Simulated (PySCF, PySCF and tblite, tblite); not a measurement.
# C5H8O2: telling isomers apart by computed NMR, part 4 of 4

PySCF and tblite. Atoms count from 0. Earlier steps stand in the parts before.

## 13. Shieldings, isomer B, conformer 2: HCTH407/6-31G*

The job: settings as JSON, then the geometry in Å.

```
{"job": {"xc": "HCTH407", "basis": "6-31G*", "scf": {"damp": 0.3}, "kind": "nmr", "pop": false}, "charge": 0, "multiplicity": 1}
C      2.938184    -0.292809     0.148383
O      1.552368    -0.056325     0.309560
C      0.729508    -0.356215    -0.694175
C     -0.601684    -0.168060    -0.645203
C     -1.325342     0.389269     0.507416
C     -2.827222     0.487431     0.299904
O     -0.806929     0.745824     1.537059
H      3.346015     0.313163    -0.668666
H      3.413558    -0.006605     1.087058
H      3.134547    -1.351763    -0.054312
H      1.194021    -0.777566    -1.590462
H     -1.180701    -0.448012    -1.516363
H     -3.236769    -0.500326     0.090740
H     -3.039801     1.135177    -0.550123
H     -3.294167     0.894808     1.194450
```

The log of the run:

```text
damping 0.30 in the first 6 cycles
final grid: 121432 points
cycle   1  E = -345.4666845385  dE =  8.824e-01  |g| = 1.049e+00  |ddm| = 3.717e+00
cycle   2  E = -345.2392103169  dE =  2.275e-01  |g| = 1.465e+00  |ddm| = 2.749e+00
cycle   3  E = -345.0197312923  dE =  2.195e-01  |g| = 1.800e+00  |ddm| = 3.174e+00
cycle   4  E = -342.1189593488  dE =  2.901e+00  |g| = 3.135e+00  |ddm| = 4.302e+00
cycle   5  E = -340.7582194929  dE =  1.361e+00  |g| = 4.247e+00  |ddm| = 6.054e+00
cycle   6  E = -305.5672066747  dE =  3.519e+01  |g| = 8.339e+00  |ddm| = 2.080e+01
cycle   7  E = -172.0848506936  dE =  1.335e+02  |g| = 1.263e+01  |ddm| = 2.707e+01
cycle   8  E = -287.4596296377  dE = -1.154e+02  |g| = 9.084e+00  |ddm| = 2.763e+01
cycle   9  E = -306.6635354385  dE = -1.920e+01  |g| = 9.310e+00  |ddm| = 2.794e+01
cycle  10  E = -344.0319877070  dE = -3.737e+01  |g| = 2.753e+00  |ddm| = 2.007e+01
cycle  11  E = -341.7896817051  dE =  2.242e+00  |g| = 4.012e+00  |ddm| = 1.094e+01
cycle  12  E = -345.5257047060  dE = -3.736e+00  |g| = 8.292e-01  |ddm| = 1.022e+01
cycle  13  E = -345.5817528949  dE = -5.605e-02  |g| = 7.346e-01  |ddm| = 1.472e+00
cycle  14  E = -345.6964012799  dE = -1.146e-01  |g| = 2.010e-01  |ddm| = 7.390e-01
cycle  15  E = -345.7039326212  dE = -7.531e-03  |g| = 8.084e-02  |ddm| = 2.669e-01
cycle  16  E = -345.7056532580  dE = -1.721e-03  |g| = 1.736e-02  |ddm| = 9.863e-02
cycle  17  E = -345.7057203084  dE = -6.705e-05  |g| = 5.254e-03  |ddm| = 1.670e-02
cycle  18  E = -345.7057240650  dE = -3.757e-06  |g| = 2.741e-03  |ddm| = 5.936e-03
cycle  19  E = -345.7057260545  dE = -1.990e-06  |g| = 9.254e-04  |ddm| = 3.368e-03
cycle  20  E = -345.7057262396  dE = -1.851e-07  |g| = 2.749e-04  |ddm| = 1.075e-03
cycle  21  E = -345.7057262524  dE = -1.283e-08  |g| = 1.440e-04  |ddm| = 3.858e-04
cycle  22  E = -345.7057262583  dE = -5.910e-09  |g| = 1.558e-05  |ddm| = 1.905e-04
cycle  23  E = -345.7057262584  dE = -3.490e-11  |g| = 1.108e-05  |ddm| = 2.820e-05
converged SCF energy = -345.7057262584

GIAO shielding tensors (ppm)
atom      isotropic    diamagn.    paramagn.     s11        s22        s33       span
  0 C      133.292     243.946    -110.654    103.320    109.205    187.351     84.031
  1 O      197.887     394.774    -196.888     59.428    226.730    307.502    248.074
  2 C       49.607     253.603    -203.997    -14.328     57.901    105.246    119.574
  3 C       94.366     261.037    -166.671     14.050    120.514    148.535    134.485
  4 C       20.230     242.259    -222.029    -49.329      0.768    109.252    158.581
  5 C      160.488     255.368     -94.880    138.988    149.636    192.841     53.853
  6 O     -227.858     403.856    -631.714   -759.422   -277.627    353.473   1112.895
  7 H       28.547      28.277       0.269     25.409     26.702     33.529      8.120
  8 H       28.289      28.667      -0.377     24.843     27.004     33.020      8.177
  9 H       28.576      28.308       0.267     25.471     26.765     33.491      8.020
 10 H       26.099      30.565      -4.466     22.952     25.830     29.515      6.563
 11 H       27.220      32.699      -5.479     24.541     25.735     31.385      6.845
 12 H       30.324      30.336      -0.012     27.562     30.474     32.936      5.374
 13 H       30.321      30.269       0.051     27.599     30.406     32.957      5.358
 14 H       30.974      29.362       1.612     28.472     29.644     34.804      6.332
```

It took 20 s on 1 thread of Arm Neoverse V2, shared host; peak memory 0.51 GiB.

Key values: HOMO -4.83 eV, LUMO -1.67 eV; dipole 3.80 D.

## 14. Single-point energy, isomer B, conformer 2: wB97X/pcseg-1

Changed since step 13:

```diff
@@ -1,2 +1,2 @@
-{"job": {"xc": "HCTH407", "basis": "6-31G*", "scf": {"damp": 0.3}, "kind": "nmr", "pop": false}, "charge": 0, "multiplicity": 1}
+{"job": {"xc": "wB97X", "basis": "pcseg-1", "kind": "sp"}, "charge": 0, "multiplicity": 1}
 C      2.938184    -0.292809     0.148383
```

The log of the run:

```text
coarse grid: 12568 points
cycle   1  E = -345.3448660044  dE =  1.301e+00  |g| = 9.190e-01  |ddm| = 3.746e+00
cycle   2  E = -345.2319795888  dE =  1.129e-01  |g| = 1.278e+00  |ddm| = 2.379e+00
cycle   3  E = -345.5281291514  dE = -2.961e-01  |g| = 9.678e-02  |ddm| = 1.489e+00
cycle   4  E = -345.5300360216  dE = -1.907e-03  |g| = 5.224e-02  |ddm| = 1.180e-01
cycle   5  E = -345.5307070583  dE = -6.710e-04  |g| = 1.153e-02  |ddm| = 6.426e-02
cycle   6  E = -345.5307576989  dE = -5.064e-05  |g| = 5.254e-03  |ddm| = 2.548e-02
cycle   7  E = -345.5307678802  dE = -1.018e-05  |g| = 1.767e-03  |ddm| = 1.242e-02
cycle   8  E = -345.5307698166  dE = -1.936e-06  |g| = 9.260e-04  |ddm| = 6.043e-03
final grid: 121432 points
cycle   9  E = -345.5990654478  dE = -7.421e-05  |g| = 4.793e-03  |ddm| = 3.259e-02
cycle  10  E = -345.5990661565  dE = -7.087e-07  |g| = 5.019e-03  |ddm| = 1.064e-02
cycle  11  E = -345.5990706446  dE = -4.488e-06  |g| = 8.463e-04  |ddm| = 4.079e-03
cycle  12  E = -345.5990707987  dE = -1.541e-07  |g| = 3.658e-04  |ddm| = 1.692e-03
cycle  13  E = -345.5990708333  dE = -3.456e-08  |g| = 7.854e-05  |ddm| = 4.404e-04
cycle  14  E = -345.5990708354  dE = -2.149e-09  |g| = 3.682e-05  |ddm| = 1.858e-04
cycle  15  E = -345.5990708361  dE = -6.409e-10  |g| = 1.184e-05  |ddm| = 1.112e-04
converged SCF energy = -345.5990708361
```

Run time: 6.2 s. Hardware: 1 thread of Arm Neoverse V2, shared host; peak memory 0.61 GiB.

This run: HOMO -9.14 eV, LUMO 1.20 eV; dipole 4.13 D.

## 15. Averages, isomer B: properties at HCTH407/6-31G*

The job: settings as JSON, then the geometry in Å.

```
{"job": {"study": "conf", "smiles": "CO/C=C\\C(C)=O", "search": {"seed": 7407, "n_embed": 90, "ff_keep": 18, "window": 2.5, "nmax": 6, "temps": [250, 298.15, 350], "t_ref": 298.15, "order": 0.0005}, "level": {"nmr": {"xc": "HCTH407", "basis": "6-31G*", "scf": {"damp": 0.3}}, "sp": {"xc": "wB97X", "basis": "pcseg-1"}, "alter": {"geometry": "GFN1-xTB"}, "change": "HCTH407/6-31G*; energies wB97X/pcseg-1; damp 0.3; GFN1-xTB geometries"}, "kind": "conf"}, "charge": 0, "multiplicity": 1}
C      2.299506     0.618991     0.450847
O      0.936176     0.328523     0.191646
C      0.612636    -0.929764    -0.159221
C     -0.638860    -1.329852    -0.418550
C     -1.876572    -0.532292    -0.378343
C     -1.771138     0.924842     0.004632
O     -2.942806    -1.038753    -0.645590
H      2.921842     0.386927    -0.420298
H      2.357064     1.686633     0.665715
H      2.661362     0.052014     1.315680
H      1.447320    -1.630472    -0.226675
H     -0.787756    -2.366953    -0.696110
H     -2.762699     1.373651    -0.006164
H     -1.123895     1.447114    -0.698292
H     -1.336594     1.017379     0.998813
```

The log of the run:

```text
conformer  sym    E(xTB)   E(DFT)   G(298.15 K)  weight  dipole/D
    1     Cs      0.000    0.000    0.000   0.9623    5.891
    2     Cs      1.416    2.408    1.919   0.0377    4.131

mean shielding (ppm) by class
class atoms           250 K   298.15 K      350 K
  0 C  0            133.749     133.74    133.728
  1 O  1            208.486    208.284    208.013
  2 C  2             48.373     48.397     48.428
  3 C  3             89.428     89.522     89.648
  4 C  4             17.402     17.456     17.528
  5 C  5            159.038    159.066    159.103
  6 O  6           -244.674   -244.353   -243.924
  7 H  7,8,9         28.437     28.438     28.439
  8 H  10             25.74     25.747     25.756
  9 H  11            27.505       27.5     27.492
 10 H  12,13,14      30.253     30.259     30.266
```

Run time: 54 s. Hardware: 1 thread of Arm Neoverse V2, shared host. This counts the runs that the step sums up.

Against the first level, at 298 K (shieldings, ppm; largest changes first):

```
        atoms  PBE0/pcSseg-1 in acetone  HCTH407/6-31G*  change
           C4                     -15.8            17.5   +33.3
           C2                      16.0            48.4   +32.4
           C3                      74.4            89.5   +15.1
           O1                     193.4           208.3   +14.9
           O6                    -254.2          -244.4    +9.8
           C0                     125.3           133.7    +8.4
           C5                     151.3           159.1    +7.8
          H10                     24.54           25.75   +1.21
          H11                     26.38           27.50   +1.12
H12, H13, H14                     29.32           30.26   +0.94
```

Weights: from PBE0/pcSseg-1 in acetone energies 1: 80 %, 2: 20 %; from wB97X/pcseg-1 energies 1: 96 %, 2: 4 % (with a dispersion term where the level has one and the same thermal terms, so they don't follow from the SCF energies alone). Times: 28 s and 54 s.

## 16. Assigning the signals

The job: settings as JSON, then the geometry in Å.

```
{"job": {"study": "set", "relation": "E/Z isomers", "members": [{"smiles": "[CH3:1][O:2]/[CH:3]=[CH:4]/[C:5]([CH3:6])=[O:7]"}, {"smiles": "[CH3:1][O:2]/[CH:3]=[CH:4]\\[C:5]([CH3:6])=[O:7]"}], "charge": 0, "search": {"seed": 7407, "n_embed": 90, "ff_keep": 18, "window": 2.5, "nmax": 6, "temps": [250, 298.15, 350], "t_ref": 298.15, "order": 0.0005}, "level": {"nmr": {"xc": "PBE0", "basis": "pcSseg-1", "solvent": "acetone"}}, "dp4": {"C": [1.5, 10], "H": [0.15, 10]}, "second_levels": [{"nmr": {"xc": "HCTH407", "basis": "6-31G*", "scf": {"damp": 0.3}}, "wide": true, "sp": {"xc": "wB97X", "basis": "pcseg-1"}, "alter": {"geometry": "GFN1-xTB"}, "change": "HCTH407/6-31G*; energies wB97X/pcseg-1; damp 0.3; GFN1-xTB geometries"}], "kind": "set"}, "charge": 0, "multiplicity": 1}
C     -2.616489    -0.164173     0.550620
O     -1.702274     0.015638     1.612788
C     -0.405679     0.090855     1.317679
C      0.201618     0.023348     0.124152
C      1.658222     0.135182     0.042473
C      2.211014     0.050075    -1.362543
O      2.370896     0.284442     1.012867
H     -3.605666    -0.186775     1.003634
H     -2.557973     0.662694    -0.162642
H     -2.430224    -1.106599     0.028042
H      0.194027     0.227473     2.209998
H     -0.338630    -0.110783    -0.799517
H      3.293856     0.134621    -1.342780
H      1.794727     0.851931    -1.969260
H      1.928162    -0.899939    -1.811576
```

The log of the run:

```text
isomer  G rel   conformers  SMILES
A     0.000      3   CO/C=C/C(C)=O
B     2.901      2   CO/C=C\C(C)=O

signals of isomer B at the second level: probabilities [3e-05, 0.99997]
```

The 2 candidates (E/Z isomers), with energies and dipoles from their ensembles above, at 298 K; shieldings at PBE0/pcSseg-1 in acetone:

```csv
isomer,SMILES,conformers,ΔE,ΔG,μ rms (D)
A,CO/C=C/C(C)=O,3,0.00,0.00,5.26
B,CO/C=C\C(C)=O,2,2.89,2.90,7.19
```

Energies in kcal/mol.

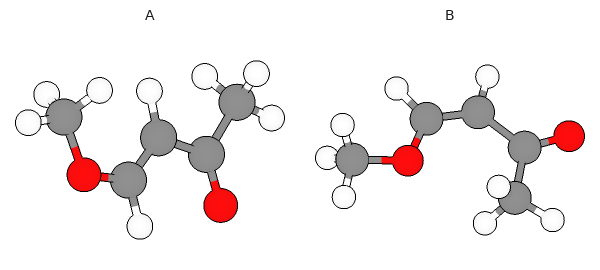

The leading conformer of each candidate.

The signals of isomer B, computed at a second level (HCTH407/6-31G* on GFN1-xTB geometries), stand in for a spectrum. The test takes 5 C values, 4 H values (hydrogens on carbon alone). Each candidate's shieldings are matched to them by assigned atoms (like hydrogens of one group may swap) by a straight-line fit, or by a shift alone where signals are few or close (slope 1; a small slope inflates the errors), and the errors are weighed by Student-t tails (C: width 1.5 ppm, H: width 0.15 ppm).

```
candidate  C slope  C mean error  C largest  H slope  H mean error  H largest  P(C)  P(H)  P(all)
        A     1.24           3.6        6.5     1.26          0.15       0.30   0.1   2.6     0.0
        B     1.21           2.4        3.7     1.07          0.04       0.08  99.9  97.4   100.0
```

Errors in ppm, probabilities in per cent.

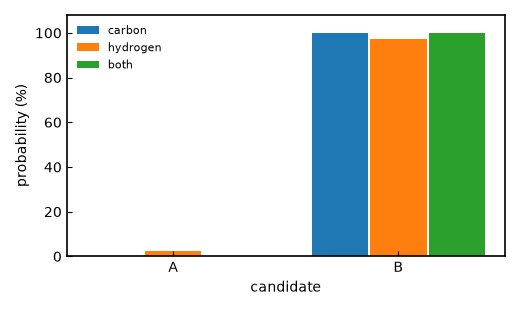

Probabilities for the signals of isomer B.

## 17. Results

What follows sums up all 4 parts.

```
                                                quantity                                                value
                                    conformers, isomer A  3; the first in weight is no. 1 (Cs), 68 % at 298 K
                       root-mean-square dipole, isomer A                                               5.26 D
averaged 13C shifts, isomer A (PBE0/pcSseg-1 in acetone)                  203.9, 173.6, 107.7, 59.0, 33.7 ppm
 averaged 1H shifts, isomer A (PBE0/pcSseg-1 in acetone)                           7.89, 5.68, 4.02, 2.29 ppm
                                    conformers, isomer B  2; the first in weight is no. 1 (Cs), 80 % at 298 K
                       root-mean-square dipole, isomer B                                               7.19 D
averaged 13C shifts, isomer B (PBE0/pcSseg-1 in acetone)                  203.7, 171.8, 113.4, 62.5, 36.5 ppm
 averaged 1H shifts, isomer B (PBE0/pcSseg-1 in acetone)                           7.15, 5.31, 4.18, 2.37 ppm
                                   lowest in free energy                                             isomer A
    signals of B (HCTH407/6-31G* on GFN1-xTB geometries)                                    best fit B, 100 %
```

In words: At 298 K conformer 1 holds 68 % of the ensemble for isomer A (74 % at 250 K, 63 % at 350 K). Among conformers of isomer A over 5 %, C5 differs by 6.4 ppm, while the average moves by 0.2 ppm from 250 to 350 K. Conformer 1 leads for isomer B with 80 % at 298 K, and its share goes from 85 % at 250 K to 76 % at 350 K. Among conformers of isomer B over 5 %, H11 differs by 0.49 ppm, while the average moves by 0.05 ppm from 250 to 350 K. Going from PBE0/pcSseg-1 in acetone to HCTH407/6-31G* moves C4 of isomer B most, by 33.3 ppm of raw shielding (the geometries differ too); the energies behind both averages, dispersion terms included where typed, rank the same conformer first. The test names the right isomer, B, with 100 %. The stand-in spectrum is computed, so it shares conformers and some errors with the candidates; a measured one would test harder.
